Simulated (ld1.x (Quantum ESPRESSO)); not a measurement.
# Pseudopotential generation for thulium: ultrasoft, PBEsol

Aim: build the potential from the settings below, then test how well it stands in for the atom: other configurations, scattering, ghost states and the plane-wave cutoff that it needs.

The numbers are computed with ld1.x (Quantum ESPRESSO) 7.5 (PBEsol, scalar-relativistic, spin-unpolarised reference atom).

## (1) Settings

The settings as typed:

```
element                 : thulium (Tm, Z = 69)
type                    : ultrasoft
frozen core             : [Kr] 4d10
valence charge          : 23
reference configuration : 4f13 5s2 5p6 5d0 6s1 6p0 (charge +1)
partial waves           : 5s (bound): rcut 1.90, rcutus 2.55 bohr; 6s (bound): rcut 1.90, rcutus 2.55 bohr; 5p (bound): rcut 1.90, rcutus 2.10 bohr; 6p (bound, empty): rcut 1.90, rcutus 2.10 bohr; 5d (bound, empty): rcut 2.40, rcutus 2.70 bohr; 5d channel at 0.45 Ry: rcut 2.40, rcutus 2.70 bohr; 4f (bound): rcut 1.10, rcutus 1.40 bohr; 4f channel at 1.05 Ry: rcut 1.10, rcutus 1.40 bohr
local potential         : all-electron potential smoothed inside 1.95 bohr (lloc = -2)
core correction         : Bessel-smoothed model core, default radius (core density twice the valence density)
augmentation charge     : PSQ, radius 0.85 bohr
```

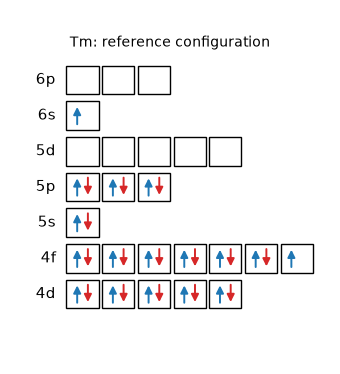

The outer shells as boxes. The arrows follow Hund's rule for the drawing; the calculation itself is spin-unpolarised.

## (2) Generating the potential

The input, Tm.in:

```
 &input
   title='Tm', zed=69., rel=1, dft='PBESOL', iswitch=3,
   config='[Xe] 4f13 5d0 6s1 6p0',
   nld=4, rlderiv=2.95, eminld=-6.0, emaxld=5.0, deld=0.02
 /
 &inputp
   pseudotype=3, tm=.true., lloc=-2, rcloc=1.95,
   nlcc=.true., new_core_ps=.true.,
   which_augfun='PSQ', rmatch_augfun=0.85,
   file_pseudopw='Tm.UPF', file_wfcaegen='ae.wfc', file_wfcncgen='nc.wfc', file_beta='beta', file_chi='chi', file_wfcusgen='us.wfc'
 /
8
5S  1  0   2.00   0.00  1.90  2.55  0.0
6S  2  0   1.00   0.00  1.90  2.55  0.0
5P  2  1   6.00   0.00  1.90  2.10  0.0
6P  3  1   0.00   0.00  1.90  2.10  0.0
5D  3  2   0.00   0.00  2.40  2.70  0.0
5D  3  2   0.00   0.45  2.40  2.70  0.0
4F  4  3  13.00   0.00  1.10  1.40  0.0
4F  4  3   0.00   1.05  1.10  1.40  0.0
 &test
   configts(1)='4f13 5s2 5p6 5d0 6s1 6p0'
 /
```

The run is started by

```console
$ ld1.x < Tm.in > Tm.out
```

What the program wrote to Tm.out (without the banner and most projector matrices):

```text
     Program LD1 v.7.5
     --------------------------- All-electron run ----------------------------

     Tm
     scalar relativistic calculation

     atomic number is 69.00
     dft =PBESOL   lsd =0 sic =0 latt =0  beta=0.20 tr2=1.0E-14
     Exchange-correlation= PBESOL
                           (   1   4  10   8   0   0   0)
     mesh =1269 r(mesh) = 101.07810 a.u. xmin = -7.00 dx = 0.01250
     1 Ry =  13.60569312 eV, c = 137.03599908

     n l     nl                  e(Ry)          e(Ha)          e(eV)
     1 0     1S 1( 2.00)     -4356.6559     -2178.3280    -59275.3237
     2 0     2S 1( 2.00)      -735.4612      -367.7306    -10006.4594
     2 1     2P 1( 6.00)      -649.4579      -324.7289     -8836.3246
     3 0     3S 1( 2.00)      -165.6507       -82.8253     -2253.7919
     3 1     3P 1( 6.00)      -139.6135       -69.8068     -1899.5391
     4 0     4S 1( 2.00)       -33.0019       -16.5010      -449.0142
     4 1     4P 1( 6.00)       -24.4469       -12.2234      -332.6163
     3 2     3D 1(10.00)      -107.4691       -53.7345     -1462.1913
     5 0     5S 1( 2.00)        -4.4223        -2.2111       -60.1679
     5 1     5P 1( 6.00)        -2.4746        -1.2373       -33.6690
     4 2     4D 1(10.00)       -13.0923        -6.5461      -178.1298
     4 3     4F 1(13.00)        -0.7206        -0.3603        -9.8047
     5 2     5D 1( 0.00)        -0.4834        -0.2417        -6.5764
     6 0     6S 1( 1.00)        -0.6727        -0.3363        -9.1520
     6 1     6P 1( 0.00)        -0.4014        -0.2007        -5.4612

     final scf error:  1.8E-15 reached in  32 iterations

     Etot =  -27125.911259 Ry,  -13562.955630 Ha, -369066.824274 eV

     Ekin =   29485.894572 Ry,   14742.947286 Ha,  401176.033008 eV
     Encl =  -66652.092046 Ry,  -33326.046023 Ha, -906847.910379 eV
     Eh   =   10601.698770 Ry,    5300.849385 Ha,  144243.460048 eV
     Exc  =    -561.412556 Ry,    -280.706278 Ha,   -7638.406951 eV

     normalization and overlap integrals

     s(1S/1S) =  1.000000  <r> =   0.0200  <r2> =    0.0005  r(max) =   0.0126
     s(2S/2S) =  1.000000  <r> =   0.0849  <r2> =    0.0085  r(max) =   0.0718
     s(2P/2P) =  1.000000  <r> =   0.0754  <r2> =    0.0069  r(max) =   0.0588
     s(3S/3S) =  1.000000  <r> =   0.2210  <r2> =    0.0558  r(max) =   0.2026
     s(3P/3P) =  1.000000  <r> =   0.2204  <r2> =    0.0563  r(max) =   0.2001
     s(4S/4S) =  1.000000  <r> =   0.4979  <r2> =    0.2800  r(max) =   0.4623
     s(4P/4P) =  1.000000  <r> =   0.5286  <r2> =    0.3181  r(max) =   0.4860
     s(3D/3D) =  1.000000  <r> =   0.1999  <r2> =    0.0469  r(max) =   0.1638
     s(5S/5S) =  1.000000  <r> =   1.2300  <r2> =    1.7059  r(max) =   1.0952
     s(5P/5P) =  1.000000  <r> =   1.4696  <r2> =    2.4647  r(max) =   1.2566
     s(4D/4D) =  1.000000  <r> =   0.5718  <r2> =    0.3799  r(max) =   0.4983
     s(4F/4F) =  1.000000  <r> =   0.8055  <r2> =    0.9009  r(max) =   0.4983
     s(5D/5D) =  1.000000  <r> =   2.7883  <r2> =    9.4953  r(max) =   1.9707
     s(6S/6S) =  1.000000  <r> =   3.5746  <r2> =   14.4082  r(max) =   3.0907
     s(6P/6P) =  1.000000  <r> =   4.6979  <r2> =   24.9138  r(max) =   4.0690

     ------------------------ End of All-electron run ------------------------

     --------------------- Generating US pseudopotential ---------------------

      Generating local potential from pseudized AE potential:
      Matching radius rcloc =   1.9500
      Enforcing V''(0)=0 (lloc=-2)

      Local pseudo, rcloc= 1.946 Estimated cut-off energy=     8.38 Ry

      Computing core charge for nlcc:

       r > 0.64 : true rho core
      Core charge pseudized with two Bessel functions
      Integrated core pseudo-charge :  26.98
      Wfc-us  5S rcutus= 2.562  Estimated cut-off energy=     8.91 Ry
      Wfc-us  6S rcutus= 2.562  Estimated cut-off energy=    18.21 Ry
      Wfc-us  5P rcutus= 2.098  Estimated cut-off energy=    18.99 Ry
      Wfc-us  6P rcutus= 2.098  Estimated cut-off energy=    33.79 Ry
      Wfc-us  5D rcutus= 2.694  Estimated cut-off energy=    15.64 Ry
      Wfc-us  5D rcutus= 2.694  Estimated cut-off energy=    22.34 Ry
      Wfc-us  4F rcutus= 1.406  Estimated cut-off energy=    80.66 Ry
      Wfc-us  4F rcutus= 1.406  Estimated cut-off energy=   135.55 Ry

     Q pseudized with Bessel functions
     Expected ecutrho=     980.5168 due to l1=  3   l2=  3

     ------------------- End of pseudopotential generation -------------------

     [... the all-electron block is printed once more ...]


     Computing logarithmic derivative in   2.95844
     Computing logarithmic derivative in   2.95844
     Computing the partial wave expansion
     R is outside the sphere for l=    0 j= 0.00
     R is outside the sphere for l=    0 j= 0.00
     R is outside the sphere for l=    1 j= 0.00
     R is outside the sphere for l=    1 j= 0.00
     R is outside the sphere for l=    2 j= 0.00
     R is outside the sphere for l=    2 j= 0.00
     R is outside the sphere for l=    3 j= 0.00
     R is outside the sphere for l=    3 j= 0.00

     ---------------------- Testing the pseudopotential ----------------------

     Tm
     scalar relativistic calculation

     atomic number is 69.00   valence charge is 23.00
     dft =PBESOL   lsd =0 sic =0 latt =0  beta=0.20 tr2=1.0E-14
     mesh =1269 r(mesh) = 101.07810 xmin = -7.00 dx = 0.01250

     n l     nl             e AE (Ry)        e PS (Ry)    De AE-PS (Ry)
     4 3     4F   1(13.00)       -0.72063       -0.72061       -0.00002
     1 0     5S   1( 2.00)       -4.42226       -4.42224       -0.00002
     2 1     5P   1( 6.00)       -2.47462       -2.47461       -0.00002
     3 2     5D   1( 0.00)       -0.48335       -0.48335       -0.00001
     2 0     6S   1( 1.00)       -0.67266       -0.67266       -0.00000
     3 1     6P   1( 0.00)       -0.40139       -0.40138       -0.00001

     eps = 4.7E-15  iter =  9

     Etot =  -27125.911259 Ry,  -13562.955630 Ha, -369066.824274 eV
     Etotps =  -554.695402 Ry,    -277.347701 Ha,   -7547.015410 eV

     Ekin =      80.975741 Ry,      40.487870 Ha,    1101.731080 eV
     Encl =    -871.742741 Ry,    -435.871371 Ha,  -11860.664221 eV
     Ehrt =     415.364227 Ry,     207.682113 Ha,    5651.318201 eV
     Ecxc =    -176.128429 Ry,     -88.064215 Ha,   -2396.349357 eV
     (Ecc =    -112.040700 Ry,     -56.020350 Ha,   -1524.391385 eV)
     Epseu=      -3.164198 Ry,      -1.582099 Ha,     -43.051113 eV

     ---------------------- End of pseudopotential test ----------------------
```

Run time: 2.1 s. Hardware: 1 thread of Neoverse-V1, shared host. This counts the later configuration tests of the new file too.

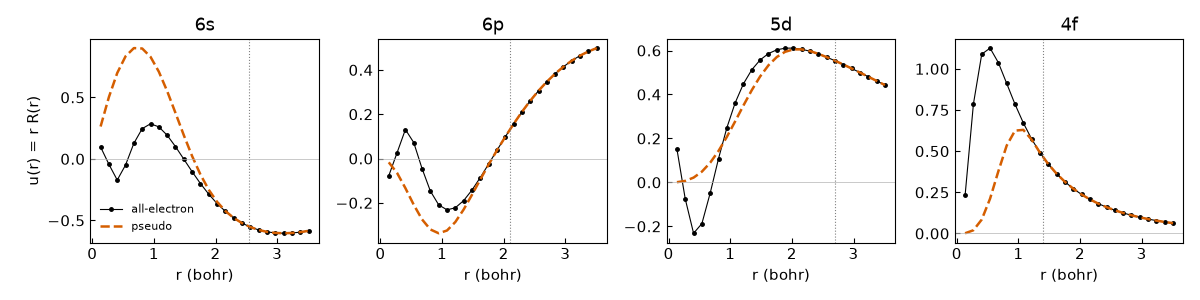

Bound waves of the atom and their pseudo partners (6s, 6p, 5d, 4f), with the matching radii dotted. The curves join 26 sampled radii, too few to resolve the innermost nodes.

## (3) Testing the new file in other configurations

The input, Tm.test.in:

```
 &input
   title='Tm', zed=69., rel=1, dft='PBESOL', iswitch=2,
   config='[Xe] 4f13 5d0 6s1 6p0'
 /
 &test
   file_pseudo='Tm.UPF', nconf=8,
   configts(1)='4f13 5s2 5p6 5d0 6s1 6p0',
   configts(2)='4f13 5s2 5p6 5d0 6s2 6p0',
   configts(3)='4f13 5s2 5p6 5d0 6s0 6p0',
   configts(4)='4f12 5s2 5p6 5d0 6s0 6p0',
   configts(5)='4f12 5s2 5p6 5d1 6s1 6p0',
   configts(6)='4f14 5s2 5p6 5d0 6s0 6p0',
   configts(7)='4f13 5s2 5p5 5d0 6s2 6p0',
   configts(8)='4f13 5s2 5p6 5d0 6s0 6p1'
 /
```

The run is started by

```console
$ ld1.x < Tm.test.in > Tm.test.out
```

Tm.test.out, the pseudopotential blocks:

```text
     ---------------------- Testing the pseudopotential ----------------------

     Tm
     scalar relativistic calculation

     atomic number is 69.00   valence charge is 23.00
     dft =PBESOL   lsd =0 sic =0 latt =0  beta=0.20 tr2=1.0E-14
     mesh =1269 r(mesh) = 101.07810 xmin = -7.00 dx = 0.01250

     n l     nl             e AE (Ry)        e PS (Ry)    De AE-PS (Ry)
     4 3     4F   1(13.00)       -0.72063       -0.72061       -0.00002
     1 0     5S   1( 2.00)       -4.42226       -4.42224       -0.00002
     2 1     5P   1( 6.00)       -2.47462       -2.47461       -0.00002
     3 2     5D   1( 0.00)       -0.48335       -0.48335       -0.00001
     2 0     6S   1( 1.00)       -0.67266       -0.67266       -0.00000
     3 1     6P   1( 0.00)       -0.40139       -0.40138       -0.00001

     eps = 4.4E-15  iter =  9

     Etot =  -27125.911259 Ry,  -13562.955630 Ha, -369066.824272 eV
     Etotps =  -554.695402 Ry,    -277.347701 Ha,   -7547.015410 eV

     Ekin =      80.975741 Ry,      40.487870 Ha,    1101.731081 eV
     Encl =    -871.742741 Ry,    -435.871371 Ha,  -11860.664221 eV
     Ehrt =     415.364227 Ry,     207.682113 Ha,    5651.318201 eV
     Ecxc =    -176.128429 Ry,     -88.064215 Ha,   -2396.349357 eV
     (Ecc =    -112.040700 Ry,     -56.020350 Ha,   -1524.391385 eV)
     Epseu=      -3.164198 Ry,      -1.582099 Ha,     -43.051113 eV

     ---------------------- End of pseudopotential test ----------------------

     ---------------------- Testing the pseudopotential ----------------------

     Tm
     [...]
     n l     nl             e AE (Ry)        e PS (Ry)    De AE-PS (Ry)
     4 3     4F   1(13.00)       -0.23060       -0.23273        0.00213
     1 0     5S   1( 2.00)       -3.92639       -3.92670        0.00031
     2 1     5P   1( 6.00)       -1.97978       -1.97974       -0.00003
     3 2     5D   1( 0.00)       -0.05901       -0.05902        0.00001
     2 0     6S   1( 2.00)       -0.28605       -0.28606        0.00001
     3 1     6P   1( 0.00)       -0.08075       -0.08078        0.00003

     eps = 6.8E-15  iter = 18

     Etot =  -27126.386792 Ry,  -13563.193396 Ha, -369073.294222 eV
     Etotps =  -555.171097 Ry,    -277.585549 Ha,   -7553.487580 eV
     dEtot_ae =      -0.475533 Ry
     dEtot_ps =      -0.475696 Ry,   Delta E=       0.000163 Ry

     [...]
     ---------------------- End of pseudopotential test ----------------------

     ---------------------- Testing the pseudopotential ----------------------

     Tm
     [...]
     n l     nl             e AE (Ry)        e PS (Ry)    De AE-PS (Ry)
     4 3     4F   1(13.00)       -1.29225       -1.29020       -0.00205
     1 0     5S   1( 2.00)       -5.00173       -5.00141       -0.00033
     2 1     5P   1( 6.00)       -3.04993       -3.04994        0.00001
     3 2     5D   1( 0.00)       -0.98175       -0.98178        0.00003
     2 0     6S   1( 0.00)       -1.09336       -1.09344        0.00007
     3 1     6P   1( 0.00)       -0.75031       -0.75044        0.00013

     eps = 3.1E-15  iter = 15

     Etot =  -27125.030639 Ry,  -13562.515320 Ha, -369054.842832 eV
     Etotps =  -553.814403 Ry,    -276.907202 Ha,   -7535.028817 eV
     dEtot_ae =       0.880620 Ry
     dEtot_ps =       0.880998 Ry,   Delta E=      -0.000379 Ry

     [...]
     ---------------------- End of pseudopotential test ----------------------
```

5 tests gave no usable energy difference (4f12 5s2 5p6 5d0 6s0 6p0; 4f12 5s2 5p6 5d1 6s1 6p0; 4f14 5s2 5p6 5d0 6s0 6p0; 4f13 5s2 5p5 5d0 6s2 6p0; others); the test run stopped with "negative rho".

The tests as a table, with energies relative to 4f13 5s2 5p6 5d0 6s1 6p0.

| valence configuration | charge | ΔE all-electron (eV) | error AE − PS (meV) |
| --- | --- | --- | --- |
| 4f13 5s2 5p6 5d0 6s2 6p0 | 0 | -6.470 | +2.2 |
| 4f13 5s2 5p6 5d0 6s0 6p0 | +2 | 11.981 | -5.2 |

## (4) Logarithmic derivatives

Taken from the files of the generation run. The phase is arctan(r·u′/u) with u = r·R, unwrapped, with energies in Ry. A pole is an energy at which the radial function vanishes at the test radius. The pseudo phase is shifted by a multiple of π to meet the all-electron one at the reference energy. Levels narrower than the energy grid can be missing from the poles. The last column is the largest difference on the grid between −1 and +1 Ry.

```tsv
channel	radius (bohr)	reference (Ry)	poles AE	poles PS	window around the reference with phases within 0.05 rad (Ry)	largest difference near zero (rad)
s	2.96	-0.67	-4.40, 1.58	-4.40, 1.50	below 2.8	0.005
p	2.96	-0.40	-2.37, 2.94	-2.37, 2.87	below 4.7	0.003
d	2.96	-0.48	0.21	0.21	the whole range	0.000
f	2.96	-0.72	-0.70, 3.03	-0.70, 3.04	the whole range	0.000
```

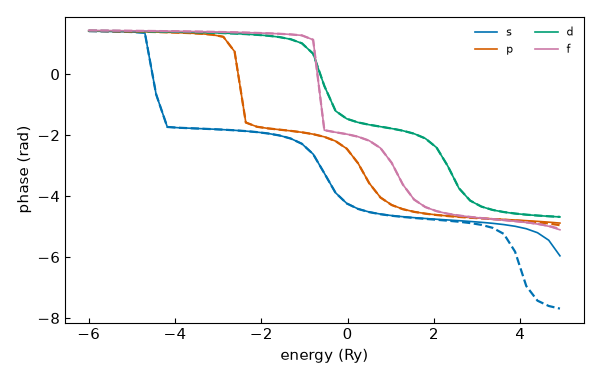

Phases by channel: all-electron solid, pseudo dashed.

## (5) Cutoff and ghost test in a Bessel basis

A separate test, outside the generator: the pseudo-atom's Hamiltonian at the reference potential is diagonalised in spherical Bessel functions j_l(qr) that vanish at 20 bohr, with q² up to the cutoff.

All-electron valence levels (Ry): 5s -4.4223, 6s -0.6727, 5p -2.4746, 6p -0.4014, 5d -0.4834, 4f -0.7206. The lowest levels of each channel (Ry) by cutoff; the last column sums, over occupied levels, occupation times the distance from the level at 400 Ry. A positive value at high cutoff is not a bound level.

| cutoff (Ry) | s #1 | s #2 | p #1 | p #2 | d #1 | f #1 | Σ f·Δε (mRy) |
| --- | --- | --- | --- | --- | --- | --- | --- |
| 8 | -4.4210 | -0.6154 | -2.3615 | -0.3742 | -0.4636 | -0.0715 | 9178.1 |
| 15 | -4.4221 | -0.6709 | -2.4713 | -0.3939 | -0.4832 | -0.0720 | 8454.5 |
| 21 | -4.4222 | -0.6723 | -2.4743 | -0.3990 | -0.4833 | -0.0739 | 8410.3 |
| 35 | -4.4223 | -0.6726 | -2.4746 | -0.4013 | -0.4834 | -0.5651 | 2022.0 |
| 45 | -4.4223 | -0.6727 | -2.4746 | -0.4014 | -0.4834 | -0.6775 | 560.8 |
| 60 | -4.4223 | -0.6727 | -2.4746 | -0.4014 | -0.4834 | -0.7143 | 82.1 |
| 80 | -4.4223 | -0.6727 | -2.4747 | -0.4014 | -0.4834 | -0.7197 | 11.8 |
| 100 | -4.4223 | -0.6727 | -2.4747 | -0.4014 | -0.4834 | -0.7203 | 4.5 |
| 110 | -4.4223 | -0.6727 | -2.4747 | -0.4014 | -0.4834 | -0.7205 | 2.1 |
| 140 | -4.4223 | -0.6727 | -2.4747 | -0.4014 | -0.4834 | -0.7205 | 1.4 |
| 160 | -4.4223 | -0.6727 | -2.4747 | -0.4014 | -0.4834 | -0.7206 | 0.5 |
| 200 | -4.4223 | -0.6727 | -2.4747 | -0.4014 | -0.4834 | -0.7206 | 0.4 |
| 400 | -4.4223 | -0.6727 | -2.4747 | -0.4014 | -0.4834 | -0.7207 | 0.0 |

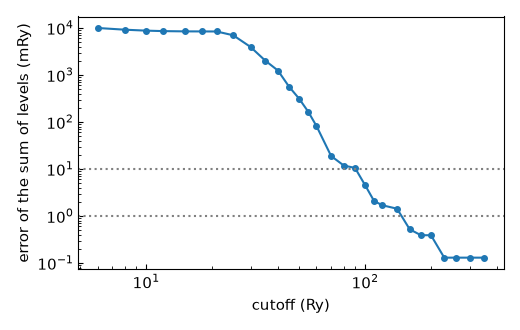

Occupation-weighted error of the valence levels against the cutoff; the dotted lines mark 10 and 1 mRy.

The sum stays within 10 mRy from 100 Ry and within 1 mRy from 160 Ry. The sum leaves out empty levels, which can need more. Ghost test: no level below the all-electron spectrum of its channel (s, p, d, f tested).

## (6) Results

| quantity | value |
| --- | --- |
| cutoffs for 10 and 1 mRy, occupied levels | 100 Ry and 160 Ry |
| bound ghosts | none found |
| largest test error (AE − PS) | -5.2 meV, for 4f13 5s2 5p6 5d0 6s0 6p0 (5 tests unsolved) |
| largest phase difference near zero energy, channels read | 0.005 rad |
| lowest eigenvalue of the overlap (Bessel basis) | 0.007 (s) |
| density cutoff estimated by the generator | 981 Ry |

The overlap operator is nearly singular (0.007). The worst unpolarised test, 4f13 5s2 5p6 5d0 6s0 6p0, is off by 5.2 meV on 12.0 eV; by total energies transferability rates as good where solved. The test run broke off, so later configurations gave nothing; the verdict rests on few tests. It counts as hard, with 100 Ry needed at the looser tolerance. The slowest occupied level is 4f: taken alone it needs 80 Ry to come within 1 mRy, against 18 Ry for 6s. No bound ghost shows below the valence levels. Near zero energy the phases of the channels with partial waves agree within 0.005 rad.
